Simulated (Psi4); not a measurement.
C3H5Cl: single-point calculation

C3H5Cl, SMILES C=C(C)Cl, computed with B2PLYP/def2-SVP, RKS (Psi4 1.11).

The geometry comes from this level: PBE0-D4/def2-TZVP.

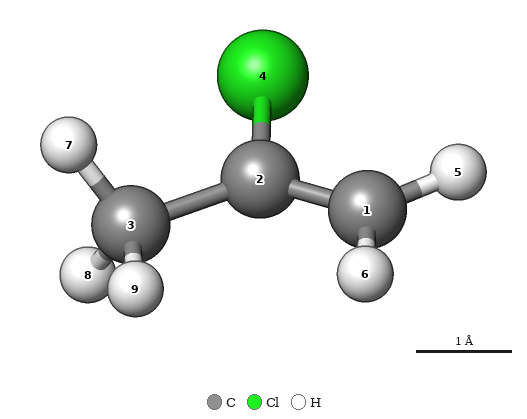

**Figure 1.** The structure (ball-and-stick view, seen at an oblique angle; atoms are numbered from 1 in the order of the input).

**Key numbers**

```json
{"quantity": "outcome", "value": "converged"}
{"quantity": "total energy", "value": "−576.987947 hartree"}
{"quantity": "SCF energy", "value": "−576.807309 hartree"}
{"quantity": "basis functions", "value": "85"}
{"quantity": "HOMO", "value": "−8.12 eV"}
{"quantity": "LUMO", "value": "1.80 eV"}
{"quantity": "hardware", "value": "1 thread of Intel Xeon (Granite Rapids), 144 GiB of memory available, shared host"}
{"quantity": "wall time", "value": "11 s"}
{"quantity": "peak memory", "value": "1.4 GiB"}
```

**Input file (job.json)**
```
{
 "schema_name": "qcschema_input",
 "schema_version": 1,
 "molecule": {
  "schema_name": "qcschema_molecule",
  "schema_version": 2,
  "symbols": ["C", "C", "C", "Cl", "H", "H", "H", "H", "H"],
  "geometry": [-0.43711255, 2.46091474, -0.89603254, -0.36004952, -0.03705753, -0.80753666, 0.6106461, -1.60065472, 1.31421003, -1.46869514, -1.79866022, -3.35146708, -1.17465376, 3.46691045, -2.51463966, 0.2559634, 3.54917022, 0.69360508, -0.86882048, -2.84923456, 2.03355318, 2.16953787, -2.79807968, 0.68066045, 1.27320298, -0.3933276, 2.84766609],
  "molecular_charge": 0,
  "molecular_multiplicity": 1,
  "fix_symmetry": "c1",
  "fix_com": true,
  "fix_orientation": true
 },
 "driver": "energy",
 "model": {
  "method": "b2plyp",
  "basis": "def2-SVP"
 },
 "keywords": {
  "reference": "rks",
  "puream": true,
  "e_convergence": 1e-09,
  "d_convergence": 1e-08,
  "scf_type": "pk",
  "dft_radial_points": 99,
  "dft_spherical_points": 590,
  "num_frozen_docc": 8
 }
}
```

Command:
```bash
psi4 --qcschema job.json -n 1 --memory 2200MB
```

**The program's output**
```
Psi4 1.11 release

   => Loading Basis Set <=

    Name: DEF2-SVP
    Role: ORBITAL
    Keyword: BASIS

         ---------------------------------------------------------
                                   SCF
                              RKS Reference
                        1 Threads,   2098 MiB Core
         ---------------------------------------------------------

  ==> Geometry <==

    Molecular point group: c1
    Full point group: C1

    Geometry (in Bohr), charge = 0, multiplicity = 1:

       Center              X                  Y                   Z               Mass
    ------------   -----------------  -----------------  -----------------  -----------------
         C           -0.437112550000     2.460914740000    -0.896032540000    12.000000000000
         C           -0.360049520000    -0.037057530000    -0.807536660000    12.000000000000
         C            0.610646100000    -1.600654720000     1.314210030000    12.000000000000
         CL          -1.468695140000    -1.798660220000    -3.351467080000    34.968852682000
         H           -1.174653760000     3.466910450000    -2.514639660000     1.007825032230
         H            0.255963400000     3.549170220000     0.693605080000     1.007825032230
         H           -0.868820480000    -2.849234560000     2.033553180000     1.007825032230
         H            2.169537870000    -2.798079680000     0.680660450000     1.007825032230
         H            1.273202980000    -0.393327600000     2.847666090000     1.007825032230

  Running in c1 symmetry.

  Rotational constants: A =      0.31153  B =      0.09822  C =      0.07572 [cm^-1]
  Rotational constants: A =   9339.40869  B =   2944.50282  C =   2270.09465 [MHz]
  Nuclear repulsion =  149.772381533680857

  Charge       = 0
  Multiplicity = 1
  Electrons    = 40
  Nalpha       = 20
  Nbeta        = 20

  ==> Algorithm <==

  SCF Algorithm Type is PK.
  DIIS enabled.
  MOM disabled.
  Fractional occupation disabled.
  Guess Type is SAD.
  Energy threshold   = 1.00e-09
  Density threshold  = 1.00e-08
  Integral threshold = 1.00e-12

  ==> Primary Basis <==

  Basis Set: DEF2-SVP
    Blend: DEF2-SVP
    Number of shells: 41
    Number of basis functions: 85
    Number of Cartesian functions: 89
    Spherical Harmonics?: true
    Max angular momentum: 2

  ==> DFT Potential <==

   => LibXC <=

    Version 7.1.2

   => Composite Functional: B2PLYP <=

    B2PLYP Double Hybrid Exchange-Correlation Functional

    Deriv               =              1
    GGA                 =           TRUE
    Meta                =          FALSE

    Exchange Hybrid     =           TRUE
    MP2 Hybrid          =           TRUE

   => Exchange Functionals <=

    0.4700     XC_GGA_X_B88

   => Exact (HF) Exchange <=

    0.5300               HF

   => Correlation Functionals <=

    0.7300     XC_GGA_C_LYP

   => MP2 Correlation <=

    0.2700       MP2

   => LibXC Density Thresholds  <==

    XC_GGA_C_LYP:  1.00E-14
    XC_GGA_X_B88:  1.00E-15

   => Molecular Quadrature <=

    Radial Scheme          =       TREUTLER
    Pruning Scheme         =           NONE
    Nuclear Scheme         =       TREUTLER

    Blocking Scheme        =         OCTREE
    BS radius alpha        =              1
    Pruning alpha          =              1
    Radial Points          =             99
    Spherical Points       =            590
    Total Points           =         492477
    Total Blocks           =           3532
    Max Points             =            256
    Max Functions          =             84
    Weights Tolerance      =       1.00E-15

  ==> Integral Setup <==

  Using in-core PK algorithm.
   Calculation information:
      Number of atoms:                   9
      Number of AO shells:              41
      Number of primitives:             79
      Number of atomic orbitals:        89
      Number of basis functions:        85

      Integral cutoff                 1.00e-12
      Number of threads:                 1

  Performing in-core PK
  Using 13362680 doubles for integral storage.
  We computed 352725 shell quartets total.
  Whereas there are 371091 unique shell quartets.

  ==> DiskJK: Disk-Based J/K Matrices <==

    J tasked:                  Yes
    K tasked:                  Yes
    wK tasked:                  No
    Memory [MiB]:              555
    Schwarz Cutoff:          1E-12

  Cached 100.0% of DFT collocation blocks in 0.995 [GiB].

  Minimum eigenvalue in the overlap matrix is 2.2651526659E-03.
  Reciprocal condition number of the overlap matrix is 4.0380867426E-04.
    Using symmetric orthogonalization.

  ==> Pre-Iterations <==

  SCF Guess: Superposition of Atomic Densities via on-the-fly atomic UHF (no occupation information).

   -------------------------
    Irrep   Nso     Nmo
   -------------------------
     A         85      85
   -------------------------
    Total      85      85
   -------------------------

  ==> Iterations <==

                        Total Energy        Delta E     RMS |[F,P]|

   @RKS iter SAD:  -576.37231221415698   -5.76372e+02   0.00000e+00
   @RKS iter   1:  -576.63471257758147   -2.62400e-01   6.48273e-03 ADIIS/DIIS
   @RKS iter   2:  -576.70633986420762   -7.16273e-02   5.05070e-03 ADIIS/DIIS
   @RKS iter   3:  -576.80643295765515   -1.00093e-01   4.14843e-04 ADIIS/DIIS
   @RKS iter   4:  -576.80713188446975   -6.98927e-04   2.09603e-04 ADIIS/DIIS
   @RKS iter   5:  -576.80729410525896   -1.62221e-04   5.73015e-05 DIIS
   @RKS iter   6:  -576.80730735437635   -1.32491e-05   1.94822e-05 DIIS
   @RKS iter   7:  -576.80730870975731   -1.35538e-06   5.04159e-06 DIIS
   @RKS iter   8:  -576.80730884391608   -1.34159e-07   1.48433e-06 DIIS
   @RKS iter   9:  -576.80730885356456   -9.64849e-09   3.08197e-07 DIIS
   @RKS iter  10:  -576.80730885400521   -4.40650e-10   4.14011e-08 DIIS
   @RKS iter  11:  -576.80730885401533   -1.01181e-11   9.42022e-09 DIIS
  Energy and wave function converged.

  ==> Post-Iterations <==

   Electrons on quadrature grid:
      Ntotal   =   40.0000006394 ; deviation = 6.394e-07

    Orbital Energies [Eh]
    ---------------------

    Doubly Occupied:

       1A   -102.872920     2A    -10.686954     3A    -10.636410
       4A    -10.628686     5A     -9.907254     6A     -7.553669
       7A     -7.546630     8A     -7.546360     9A     -0.993447
      10A     -0.868428    11A     -0.804977    12A     -0.622337
      13A     -0.547331    14A     -0.526586    15A     -0.503712
      16A     -0.457240    17A     -0.432647    18A     -0.402166
      19A     -0.361962    20A     -0.298337

    Virtual:

      21A      0.066167    22A      0.115355    23A      0.122466
      24A      0.155678    25A      0.189626    26A      0.196016
      27A      0.206665    28A      0.301201    29A      0.393490
      30A      0.455822    31A      0.478303    32A      0.507810
      33A      0.508119    34A      0.569289    35A      0.610426
      36A      0.611961    37A      0.678191    38A      0.697483
      39A      0.725814    40A      0.751916    41A      0.753230
      42A      0.761151    43A      0.770422    44A      0.774277
      45A      0.855394    46A      0.879248    47A      0.894050
      48A      0.901979    49A      0.938235    50A      1.005847
      51A      1.039589    52A      1.050331    53A      1.183761
      54A      1.247981    55A      1.304590    56A      1.311820
      57A      1.430104    58A      1.569406    59A      1.576160
      60A      1.634012    61A      1.723418    62A      1.739365
      63A      1.772804    64A      1.838615    65A      1.877459
      66A      1.894932    67A      1.925282    68A      1.970239
      69A      2.057004    70A      2.084028    71A      2.198429
      72A      2.246050    73A      2.395790    74A      2.401186
      75A      2.420682    76A      2.468950    77A      2.639110
      78A      2.683954    79A      2.740286    80A      2.881667
      81A      2.927729    82A      3.055464    83A      3.063332
      84A      3.163561    85A      3.319034

    Final Occupation by Irrep:
              A
    DOCC [    20 ]
    NA   [    20 ]
    NB   [    20 ]

  @RKS Final Energy:  -576.80730885401533

   => Energetics <=

    Nuclear Repulsion Energy =            149.7723815336808570
    One-Electron Energy =               -1088.9296652916170842
    Two-Electron Energy =                 384.4832377286961673
    DFT Exchange-Correlation Energy =     -22.1332628247752261
    Empirical Dispersion Energy =           0.0000000000000000
    VV10 Nonlocal Energy =                  0.0000000000000000
    Total Energy =                       -576.8073088540153321

Computation Completed

Properties will be evaluated at   0.000000,   0.000000,   0.000000 [a0]

Properties computed using the SCF density matrix

 Multipole Moments:

 ------------------------------------------------------------------------------------
     Multipole            Electronic (a.u.)      Nuclear  (a.u.)        Total (a.u.)
 ------------------------------------------------------------------------------------

 L = 1.  Multiply by 2.5417464519 to convert [e a0] to [Debye]
 Dipole X            :         24.6668489          -24.4316832            0.2351657
 Dipole Y            :         24.8472930          -24.6625700            0.1847231
 Dipole Z            :         56.1031292          -55.5702502            0.5328789
 Magnitude           :                                                    0.6110527

 ------------------------------------------------------------------------------------

	total time  =         10 seconds =       0.17 minutes

   => Loading Basis Set <=

    Name: (DEF2-SVP AUX)
    Role: RIFIT
    Keyword: DF_BASIS_MP2

	 --------------------------------------------------------
	                          DF-MP2
	      2nd-Order Density-Fitted Moller-Plesset Theory
	              RMP2 Wavefunction,   1 Threads

	 --------------------------------------------------------

   => Auxiliary Basis Set <=

  Basis Set: (DEF2-SVP AUX)
    Blend: DEF2-SVP-RI
    Number of shells: 98
    Number of basis functions: 276
    Number of Cartesian functions: 313
    Spherical Harmonics?: true
    Max angular momentum: 3

	 --------------------------------------------------------
	                 NBF =    85, NAUX =   276
	 --------------------------------------------------------
	   CLASS    FOCC     OCC    AOCC    AVIR     VIR    FVIR
	   PAIRS       8      20      12      65      65       0
	 --------------------------------------------------------

	-----------------------------------------------------------
	 ==================> DF-MP2 Energies <====================
	-----------------------------------------------------------
	 Reference Energy          =    -576.8073088540153321 [Eh]
	 Singles Energy            =      -0.0000000000000000 [Eh]
	 Same-Spin Energy          =      -0.1631415734642077 [Eh]
	 Opposite-Spin Energy      =      -0.5058871911389631 [Eh]
	 Correlation Energy        =      -0.6690287646031708 [Eh]
	 Total Energy              =    -577.4763376186184587 [Eh]
	-----------------------------------------------------------
	 ================> DF-SCS-MP2 Energies <==================
	-----------------------------------------------------------
	 SCS Same-Spin Scale       =       0.3333333333333333 [-]
	 SCS Opposite-Spin Scale   =       1.2000000000000000 [-]
	 SCS Same-Spin Energy      =      -0.0543805244880692 [Eh]
	 SCS Opposite-Spin Energy  =      -0.6070646293667556 [Eh]
	 SCS Correlation Energy    =      -0.6614451538548249 [Eh]
	 SCS Total Energy          =    -577.4687540078701886 [Eh]
	-----------------------------------------------------------

    B2PLYP Energy Summary
    ---------------------
    DFT Reference Energy                  =  -576.8073088540153321
    Scaled MP2 Correlation                =    -0.1806377664428561
    @Final double-hybrid DFT total energy =  -576.9879466204581604

	total time  =          0 seconds =       0.00 minutes

    Psi4 run time: 0:00:10.10
```

**File result.json**
```
{
 "driver": "energy",
 "model": {
  "method": "b2plyp",
  "basis": "def2-SVP"
 },
 "success": true,
 "return_result": -576.9879466204582,
 "properties": {
  "calcinfo_nbasis": 85,
  "calcinfo_nmo": 85,
  "calcinfo_nalpha": 20,
  "calcinfo_nbeta": 20,
  "calcinfo_natom": 9,
  "nuclear_repulsion_energy": 149.77238153368086,
  "return_energy": -576.9879466204582,
  "scf_one_electron_energy": -1088.929665291617,
  "scf_two_electron_energy": 384.48323772869617,
  "scf_xc_energy": -22.133262824775226,
  "scf_dipole_moment": [0.23516566869683686, 0.18472307838057844, 0.5328789155287978],
  "scf_total_energy": -576.8073088540153,
  "scf_iterations": 11
 }
}
```

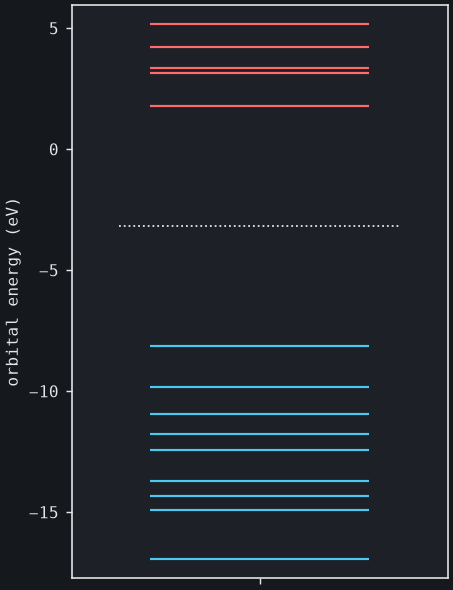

**Figure 2.** Orbital energies near the frontier; the dotted line parts filled from empty levels, and levels within 0.02 eV of each other stand side by side. Highest filled −8.12 eV, lowest empty 1.80 eV, 9.92 eV apart.
